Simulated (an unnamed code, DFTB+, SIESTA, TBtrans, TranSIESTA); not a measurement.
# Transport through 1,3-diethynylbenzene between two C chains (relaxed at zero bias, lead layers held)

Which level of theory is enough for the transmission of 1,3-diethynylbenzene between two C chains (relaxed at zero bias, lead layers held)? The current runs along the third cell vector; the first and last atoms are layers of the leads.

Main program and level: SIESTA 5.4.2, the unnamed code, TranSIESTA 5.4.2, TBtrans 5.4.2 and DFTB+ 25.1 with libNEGF; PBE, numerical atomic orbitals (DZP), PseudoDojo norm-conserving files converted to PSML; other levels are named step by step, in the first sound run; inputs show where later runs differ.

## (1) The starting structure

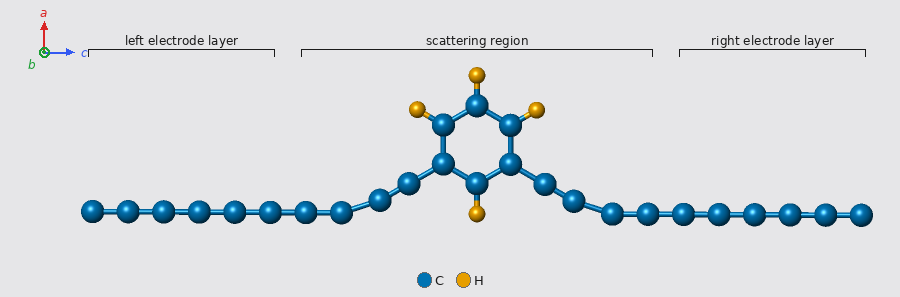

The cell as given, from the side, with the c axis across the page (carbon blue, hydrogen orange).

The cell holds 30 atoms: 26 C and 4 H. Its edges and angles: a = 16.400 Å, b = 9.000 Å, c = 28.956 Å, α = 90.0°, β = 90.0°, γ = 90.0°. Regions: left electrode layer, 6 atoms (6 C); scattering region, 18 atoms (14 C and 4 H); right electrode layer, 6 atoms (6 C). Vacuum lies along a and b. The structure's axis is c.

## (2) Relaxing the channel

Contact distances set the coupling to the leads, so they are relaxed before any transport step; the lead layers are held so that they stay copies of the electrode cell.

The input, RELAX.fdf:

```
SystemLabel RELAX
NumberOfAtoms 30
NumberOfSpecies 2
%block ChemicalSpeciesLabel
  1 6 C
  2 1 H
%endblock ChemicalSpeciesLabel
LatticeConstant 1.0 Ang
%block LatticeVectors
  16.399777 0.000000 0.000000
  0.000000 9.000000 0.000000
  0.000000 0.000000 28.955640
%endblock LatticeVectors
AtomicCoordinatesFormat Ang
%block AtomicCoordinatesAndAtomicSpecies
  8.199889 4.500000 0.640000 1
  8.199889 4.500000 1.920000 1
  8.199889 4.500000 3.200000 1
  8.199889 4.500000 4.480000 1
  8.199889 4.500000 5.760000 1
  8.199889 4.500000 7.040000 1
  8.199889 4.500000 8.320000 1
  8.199889 4.500000 9.600000 1
  8.652821 4.500000 10.987967 1
  9.252743 4.500000 12.028197 1
  11.914767 4.500000 12.331204 2
  9.967088 4.500000 13.267982 1
  11.364345 4.500000 13.269166 1
  13.149777 4.500000 14.477820 2
  12.062831 4.500000 14.477820 1
  9.267830 4.500000 14.477820 1
  8.180276 4.500000 14.477820 2
  11.364345 4.500000 15.686474 1
  9.967089 4.500000 15.687658 1
  11.914768 4.500000 16.624436 2
  9.252744 4.500000 16.927443 1
  8.652821 4.500000 17.967673 1
  8.199889 4.500000 19.355640 1
  8.199889 4.500000 20.635640 1
  8.199889 4.500000 21.915640 1
  8.199889 4.500000 23.195640 1
  8.199889 4.500000 24.475640 1
  8.199889 4.500000 25.755640 1
  8.199889 4.500000 27.035640 1
  8.199889 4.500000 28.315640 1
%endblock AtomicCoordinatesAndAtomicSpecies
XC.Functional GGA
XC.Authors PBE
PAO.BasisSize DZP
PAO.EnergyShift 0.01 Ry
PAO.SplitNorm 0.15
Mesh.Cutoff 250 Ry
ElectronicTemperature 800 K
Spin non-polarized
MaxSCFIterations 100
SCF.MustConverge false
SCF.DM.Tolerance 0.0002
SCF.H.Tolerance 0.002 eV
SCF.Mixer.Method Pulay
SCF.Mixer.Weight 0.1
SCF.Mixer.History 10
WriteMullikenPop 1
%block kgrid.MonkhorstPack
  1 0 0 0.0
  0 1 0 0.0
  0 0 4 0.0
%endblock kgrid.MonkhorstPack
MD.TypeOfRun Broyden
MD.Steps 40
MD.MaxForceTol 0.05 eV/Ang
MD.MaxDispl 0.15 Ang
Geometry.Must.Converge false
WriteForces true
WriteMDXmol true
%block Geometry.Constraints
  atom [1 -- 6]
  atom [25 -- 30]
%endblock Geometry.Constraints
```

Launch:

```sh
$ OMP_NUM_THREADS=1 mpirun -n 2 siesta RELAX.fdf > relax.out
```

Numbers of over 12 decimals in the logs are rounded to 6 here.

Log:

```text
[set-up: chosen lines alone; mixer, timer, moment and ruler lines and repeats of a warning are left out throughout]
                           *  WELCOME TO SIESTA  *
reinit: Reading from file RELAX.fdf
reinit: System Label: RELAX
%block PAO.Basis                 # Define Basis set
# WARNING: This information might be incomplete!
C                     2                    # Species label, number of l-shells
 n=2   0   2                         # n, l, Nzeta
   4.484      3.048
   1.000      1.000
 n=2   1   2 P   1                   # n, l, Nzeta, Polarization, NzetaPol
   5.436      3.692
   1.000      1.000
H                     1                    # Species label, number of l-shells
 n=1   0   2 P   1                   # n, l, Nzeta, Polarization, NzetaPol
   5.233      3.529
   1.000      1.000
%endblock PAO.Basis
siesta: System type = chain
initatomlists: Number of atoms, orbitals, and projectors:     30   358   228
redata: Spin configuration                          = none
redata: Mesh Cutoff                                 =   250.0000 Ry
redata: Max. number of SCF Iter                     =      100
Total number of electrons:   108.000000
siesta: k-grid: Number of k-points = 3
  [ 1 -- 6 ]
  [ 25 -- 30 ]
                        Begin Broyden opt. move =      0
Attempting to read DM from file... Failed...
InitMesh: MESH = 160 x 90 x 288 = 4147200
InitMesh: Mesh cutoff (required, used) =   250.000   263.067 Ry
[...]
iscf     Eharris(eV)        E_KS(eV)     FreeEng(eV)     dDmax    Ef(eV) dHmax(eV)
   scf:    1    -4314.779978    -4286.250480    -4286.252325  1.944974 -6.205581  5.372353
   scf:    2    -4289.096333    -4287.857442    -4287.859488  0.031997 -5.942449  4.004421
   scf:    3    -4290.465567    -4289.258863    -4289.261277  0.035164 -5.491976  2.667772
   scf:    4    -4290.756855    -4290.210906    -4290.214156  0.056612 -4.681208  0.883724
   scf:    5    -4290.355444    -4290.302431    -4290.305641  0.008387 -4.593787  0.303925
   scf:    6    -4290.326876    -4290.316835    -4290.320066  0.005216 -4.534339  0.181419
   scf:    7    -4290.325357    -4290.322187    -4290.325377  0.002007 -4.542976  0.167283
   scf:    8    -4290.324801    -4290.323744    -4290.326932  0.002126 -4.542214  0.048959
   scf:    9    -4290.324334    -4290.324094    -4290.327277  0.001370 -4.545030  0.019663
   scf:   10    -4290.324149    -4290.324124    -4290.327306  0.000350 -4.547641  0.011695
   scf:   11    -4290.324161    -4290.324148    -4290.327333  0.000568 -4.548321  0.009753
   scf:   12    -4290.324160    -4290.324157    -4290.327340  0.000429 -4.550055  0.003582
[... 104 or more further cycles, with the geometry moves between them ...]
   scf:    4    -4291.452892    -4291.452890    -4291.456861  0.000050 -4.528073  0.001588
SCF Convergence by DM+H criterion
max |DM_out - DM_in|         :     0.0000504052
max |H_out - H_in|      (eV) :     0.0015879473
SCF cycle converged after 4 iterations
[...]
siesta: E_KS(eV) =            -4291.4529
[...]
Max    0.057453    constrained
[...]
Begin Broyden opt. move =     16
[...]
InitMesh: MESH = 160 x 90 x 288 = 4147200
InitMesh: Mesh cutoff (required, used) =   250.000   263.067 Ry
[...]
iscf     Eharris(eV)        E_KS(eV)     FreeEng(eV)     dDmax    Ef(eV) dHmax(eV)
   scf:    1    -4291.420150    -4291.451999    -4291.455999  0.051647 -4.529089  0.182662
   scf:    2    -4290.807418    -4291.246368    -4291.250352  0.010787 -4.521342  1.577593
   scf:    3    -4291.476946    -4291.454948    -4291.458944  0.009654 -4.528112  0.006581
   scf:    4    -4291.454960    -4291.454956    -4291.458951  0.000054 -4.527783  0.002692
   scf:    5    -4291.454958    -4291.454957    -4291.458951  0.000021 -4.527613  0.001656
SCF Convergence by DM+H criterion
max |DM_out - DM_in|         :     0.0000209302
max |H_out - H_in|      (eV) :     0.0016555411
SCF cycle converged after 5 iterations
[...]
siesta: E_KS(eV) =            -4291.4550
[...]
Max    0.057118    constrained
[...]
Begin Broyden opt. move =     17
[...]
InitMesh: MESH = 160 x 90 x 288 = 4147200
InitMesh: Mesh cutoff (required, used) =   250.000   263.067 Ry
[...]
iscf     Eharris(eV)        E_KS(eV)     FreeEng(eV)     dDmax    Ef(eV) dHmax(eV)
   scf:    1    -4291.401771    -4291.450306    -4291.454311  0.002984 -4.529303  0.290906
   scf:    2    -4289.812567    -4290.927869    -4290.931868  0.016873 -4.516791  2.515709
   scf:    3    -4291.513670    -4291.457820    -4291.461819  0.015094 -4.527772  0.011312
   scf:    4    -4291.457848    -4291.457839    -4291.461838  0.000111 -4.527207  0.004016
   scf:    5    -4291.457842    -4291.457841    -4291.461840  0.000037 -4.526909  0.002403
   scf:    6    -4291.457842    -4291.457842    -4291.461841  0.000048 -4.526467  0.001344
SCF Convergence by DM+H criterion
max |DM_out - DM_in|         :     0.0000480602
max |H_out - H_in|      (eV) :     0.0013441108
SCF cycle converged after 6 iterations
[...]
siesta: E_KS(eV) =            -4291.4578
[...]
Max    0.043377    constrained
[...]
outcoor: Relaxed atomic coordinates (Ang):
[...]
siesta: Final energy (eV):
siesta:  Band Struct. =   -1383.537858
siesta:       Kinetic =    2901.497283
siesta:       Hartree =    8373.130710
siesta:         Edftu =       0.000000
siesta:       Eso     =       0.000000
siesta:    Ext. field =       0.000000
siesta:         Exch. =   -1398.866272
siesta:         Corr. =    -127.520703
siesta:     Bulk bias =       0.000000
siesta:   Exch.-corr. =   -1526.386976
siesta:  Ion-electron =  -19362.049191
siesta:       Ion-ion =    5322.350332
siesta:       Ekinion =       0.000000
siesta: D3 dispersion =       0.000000
siesta:         Total =   -4291.457842
siesta:         Fermi =      -4.526467
siesta: Atomic forces (eV/Ang):
siesta:      1   -0.000046   -0.000000    1.993782
siesta:      2   -0.001132    0.000000   -2.065550
siesta:      3    0.002078    0.000000    2.216303
siesta:      4    0.012806    0.000000   -2.488202
siesta:      5   -0.036811   -0.000000    2.958352
siesta:      6   -0.204154    0.000000   -0.304698
siesta:      7    0.041159    0.000000   -0.017272
siesta:      8    0.033786    0.000000    0.005804
siesta:      9    0.043377    0.000000    0.002108
siesta:     10    0.019812    0.000000   -0.007925
siesta:     11    0.020331   -0.000000   -0.009789
siesta:     12    0.015528   -0.000000    0.004669
siesta:     13    0.020473    0.000000    0.003713
siesta:     14    0.023124   -0.000000   -0.000040
siesta:     15    0.039291   -0.000000    0.000171
siesta:     16    0.020528    0.000000    0.000356
siesta:     17   -0.006250   -0.000000   -0.000024
siesta:     18    0.019863    0.000000   -0.004430
siesta:     19    0.014505   -0.000000   -0.002757
siesta:     20    0.020596    0.000000    0.010229
siesta:     21    0.023051    0.000000    0.001218
siesta:     22    0.042595   -0.000000   -0.001376
siesta:     23    0.031077   -0.000000    0.012948
siesta:     24    0.042547    0.000000   -0.001389
siesta:     25   -0.204166   -0.000000    0.306977
siesta:     26   -0.036816   -0.000000   -2.955976
siesta:     27    0.012813    0.000000    2.487121
siesta:     28    0.002078    0.000000   -2.215631
siesta:     29   -0.001132   -0.000000    2.065095
siesta:     30   -0.000046   -0.000000   -1.993771
siesta: ----------------------------------------
siesta:    Tot    0.010866   -0.000000    0.000016
[...]
WARNING: BASIS_ENTHALPY and BASIS_HARRIS_ENTHALPY files are deprecated. They will be removed in future releases.
[...]
Mulliken Atomic Populations:
Atom #   charge [q] valence [e]  Species
     1    -0.003169    4.003169  C
     2    -0.004245    4.004245  C
     3    -0.006062    4.006062  C
     4    -0.004316    4.004316  C
     5    -0.007981    4.007981  C
     6    -0.004010    4.004010  C
     7    -0.010716    4.010716  C
     8    -0.008436    4.008436  C
     9    -0.010215    4.010215  C
    10    -0.006997    4.006997  C
    11    -0.212193    1.212193  H
    12     0.076465    3.923535  C
    13     0.213189    3.786811  C
    14    -0.210300    1.210300  H
    15     0.231337    3.768663  C
    16     0.171110    3.828890  C
    17    -0.214792    1.214792  H
    18     0.213190    3.786810  C
    19     0.076494    3.923506  C
    20    -0.212197    1.212197  H
    21    -0.006995    4.006995  C
    22    -0.010246    4.010246  C
    23    -0.008424    4.008424  C
    24    -0.010699    4.010699  C
    25    -0.004031    4.004031  C
    26    -0.007990    4.007990  C
    27    -0.004302    4.004302  C
    28    -0.006058    4.006058  C
    29    -0.004241    4.004241  C
    30    -0.003171    4.003171  C
--------------------
 Total    -0.000000
[...]
Job completed
Job completed
```

The steps of the relaxation:

| step | energy less that of the first step (eV) |
| --- | --- |
| 1 | 0.0000 |
| 2 | 4.3023 |
| 3 | -0.9321 |
| 4 | -1.0208 |
| 5 | -1.0627 |
| 6 | -1.0940 |
| 7 | -1.1037 |
| 8 | -1.1093 |
| 9 | -1.1129 |
| 10 | -1.1149 |
| 11 | -1.1170 |
| 12 | -1.1228 |
| 13 | -1.1254 |
| 14 | -1.1263 |
| 15 | -1.1274 |
| 16 | -1.1287 |
| 17 | -1.1308 |

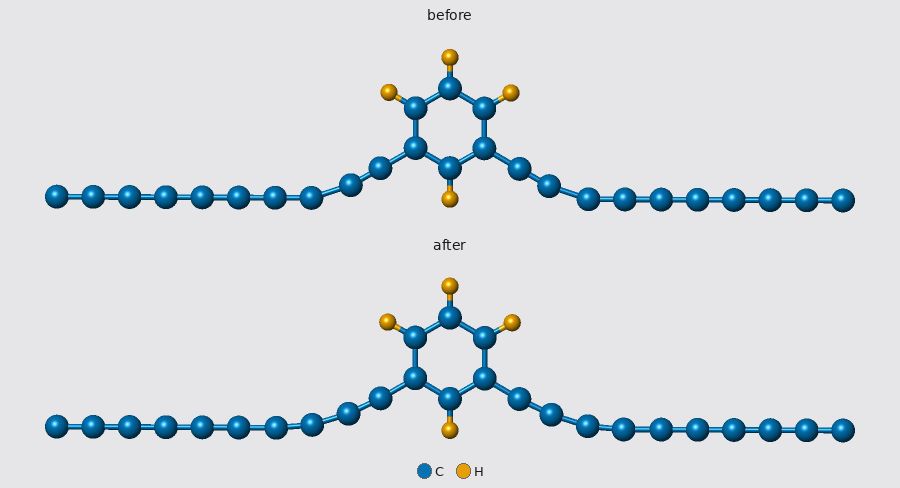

The structure before and after the relaxation, drawn at the same scale.

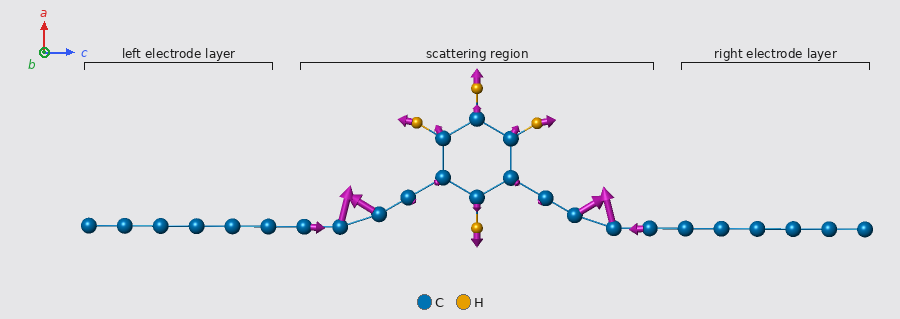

Displacements in the relaxation, exaggerated; the longest in the cell stands for 0.11 Å.

The atoms that moved most (Å):

| atom | dx | dy | dz | length |
| --- | --- | --- | --- | --- |
| C23 | 0.107 | 0.000 | -0.027 | 0.110 |
| C8 | 0.107 | 0.000 | 0.027 | 0.110 |
| C9 | 0.049 | 0.000 | -0.081 | 0.095 |
| C22 | 0.049 | 0.000 | 0.081 | 0.095 |
| H14 | 0.046 | 0.000 | 0.000 | 0.046 |
| H11 | 0.008 | 0.000 | -0.044 | 0.044 |
| H20 | 0.008 | 0.000 | 0.044 | 0.044 |
| H17 | -0.044 | 0.000 | 0.000 | 0.044 |

Numbers from this step:

- free energy: -4291.4618 eV
- Fermi energy: -4.526 eV
- orbitals: 358
- largest force component on a free atom: 0.04338 eV/Å
- geometry steps: 18

The path lists 17 of the run's 18 geometries; the energy of the last one is missing from the table. From the first geometry to the last the energy changes by -1.13 eV.

## (3) The same cell by plane waves

This step: PBE, plane waves with PAW; transmission by layers (unnamed code).

Plane waves have no basis tied to the atoms, so this run checks the orbital bases from outside. It uses PAW potentials and a periodic cell whose end atoms stand for the leads. Level: PBE, plane waves with PAW; transmission by layers.

The input, input.yaml:

```yaml
crystal:
  lattice:
    - [16.3997772461, 0.0, 0.0]
    - [0.0, 9.0, 0.0]
    - [0.0, 0.0, 28.9556403302]
  atoms:
    - { symbol: C, position: [0.5000000231, 0.5000000001, 0.0221027749] }
    - { symbol: C, position: [0.5000000231, 0.5000000001, 0.0663083247] }
    - { symbol: C, position: [0.5000000231, 0.5000000001, 0.1105138745] }
    - { symbol: C, position: [0.5000000231, 0.5000000001, 0.1547194242] }
    - { symbol: C, position: [0.5000000231, 0.5000000001, 0.198924974] }
    - { symbol: C, position: [0.5000000231, 0.5000000001, 0.2431305238] }
    - { symbol: C, position: [0.499832727, 0.4999999999, 0.2888484247] }
    - { symbol: C, position: [0.5065183599, 0.5, 0.3324589432] }
    - { symbol: C, position: [0.5306296304, 0.5000000004, 0.3766762699] }
    - { symbol: C, position: [0.5639166692, 0.5000000001, 0.4156360553] }
    - { symbol: H, position: [0.7269997973, 0.5000000005, 0.4243578364] }
    - { symbol: C, position: [0.607178547, 0.5000000001, 0.4578245138] }
    - { symbol: C, position: [0.6943784747, 0.4999999997, 0.4578326377] }
    - { symbol: H, position: [0.8046273807, 0.4999999999, 0.4999999164] }
    - { symbol: C, position: [0.7370586213, 0.5000000005, 0.4999998917] }
    - { symbol: C, position: [0.5635697907, 0.4999999999, 0.4999996879] }
    - { symbol: H, position: [0.496105862, 0.5000000003, 0.5000000083] }
    - { symbol: C, position: [0.6943791574, 0.5000000001, 0.5421674795] }
    - { symbol: C, position: [0.6071791265, 0.5000000001, 0.5421748632] }
    - { symbol: H, position: [0.7269996862, 0.5, 0.5756418651] }
    - { symbol: C, position: [0.5639157367, 0.4999999997, 0.5843648976] }
    - { symbol: C, position: [0.530629507, 0.4999999997, 0.6233234325] }
    - { symbol: C, position: [0.5065186756, 0.5000000003, 0.6675376696] }
    - { symbol: C, position: [0.499831891, 0.4999999997, 0.7111546222] }
    - { symbol: C, position: [0.5000000231, 0.5000000001, 0.756869465] }
    - { symbol: C, position: [0.5000000231, 0.5000000001, 0.8010750147] }
    - { symbol: C, position: [0.5000000231, 0.5000000001, 0.8452805645] }
    - { symbol: C, position: [0.5000000231, 0.5000000001, 0.8894861143] }
    - { symbol: C, position: [0.5000000231, 0.5000000001, 0.9336916641] }
    - { symbol: C, position: [0.5000000231, 0.5000000001, 0.9778972139] }
kpoints:
  mp_grid: { grid: [1, 1, 3] }
hamiltonian:
  xc: pbe
scf:
  occupations: { method: fermi_dirac, width: 0.05 }
output:
  transmission:
    leads: [[0, 1]]
    e_range: [-2.0, 2.0]
    de: 0.05
    kmesh: [1, 1]
    reduced_basis: true
  write_potential: true
  write_density: true
  volumetric_format: npy
```

Launch:

```sh
$ dft run input.yaml --threads 2 --pin off --max-ram 4096MiB --backend cpu --events-out ev --progress --plain --runs-dir out
```

Log:

```text
Warning: the atoms were moved onto the symmetric positions of the space group found under crystal.symmetry.tolerance 1.0e-5 (fractional; no operation is sought that the atoms, as they stand in a round, miss by more than twice it, and no atom is moved by as much as it), and the run uses the moved positions. Before a round's move an operation carried an atom to 9.62e-5 Å from where it should land, the largest such dist [...]
Engine: dft, x86_64-unknown-linux-gnu
Pseudopotentials: kind: paw
Pseudopotential: C, paw, valence charge 4, recommended cutoff 420 eV (normal), C.paw
Pseudopotential: H, paw, valence charge 1, recommended cutoff 420 eV (normal), H.paw
Functional definition: PBE
  parameter kappa = 0.804
  parameter beta = 0.066725
  exchange = pbe_x(kappa = kappa, mu = beta*pi^2/3)
  correlation = pbe_c(beta = beta)
Error: memory limit exceeded: the `transmission` phase of `transmission` needs 4.31 GiB against the run's memory maximum of 4.00 GiB; largest carriers: transmission 3.73 GiB, unmodelled-tail allowance 0.30 GiB, source scf tables 0.25 GiB, source scf state 0.01 GiB; the layers of output.transmission grow with the square of the cell's cross-section: a lower cutoff or a narrower output.transmission.e_range takes less, and so, most of all in a narrow cell, does a wider de; where no e_range is typed, a fill by count is planned with a gap of 40 thermal energies
with nothing else changed it takes a maximum of at least 4.31 GiB, with nothing to spare, and 4.74 GiB leaves up to a tenth: --max-ram 4.74GiB where that set the maximum, else more of the term that did, and with no share typed, where 4.74 GiB is over 0.88 of the host's memory or its container's limit, a share of 0.88 or more that holds the maximum too (--max-ram-frac F), where one does; The budget is ten elevenths of [...]
`transmission` follows the SCF: where the deck gives it k-points, a mesh or a band count of its own, those are what to reduce (not on a resume, whose deck is fixed)
```

Elapsed: 2.3 s, on 2 threads; peak memory 0.43 GiB.

The input was rejected at the start.

The program's message: “Error: memory limit exceeded: the `transmission` phase of `transmission` needs 4.31 GiB against the run's memory maximum of 4.00 GiB; largest carriers: transmission 3.73 GiB, unmodelled-tail allowance …”

(Part 1 of 5 ends here.)

[Logs are printed without paths, hosts, clocks, repeated set-up lines and the standing remarks that a program may print on its own settings, such as how far it seeks lower states.]

[Hosts, paths, dates, database ids (printed as entryN), source tags and the programs' standing remarks are cut or masked in the printed files.]

[The hand estimate by Mott's formula is printed only where it lies within 25 % of the full integral.]
